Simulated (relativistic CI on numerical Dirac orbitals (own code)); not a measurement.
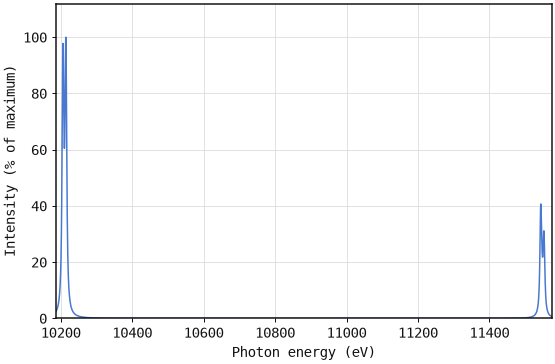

Computed core-level spectrum (absorption) of an ion of charge +5 in a field of D3d symmetry with 10Dq = 68,300, Dσ = 580, Dτ = −460 cm⁻¹. Multiplet model: relativistic Dirac–Coulomb–Breit theory, one configuration a step, Slater integrals scaled by 1, 10 K, Voigt broadening (Lorentzian 5 eV, Gaussian 1 eV full widths), computed with a radial Dirac CI code.

Which element and which edge or line is it?

Answer. L₂,₃ X-ray absorption of W⁵⁺, initial configuration [Xe] 4f¹⁴ 5d. The main maxima lie at 10206.2 eV (98), 10214.0 eV (100), 11543.8 eV (41) and 11552.3 eV (31), heights in % of the largest; the centroid is at 10572.3 eV. The lower edge holds 0.73 of the intensity (branching ratio, edges parted at 10884 eV), and the core spin-orbit splitting of the orbitals is 1370 eV. The ground state has S = 0.50.

Note: free-ion energies, so absolute edge positions are off by a few eV from solids.
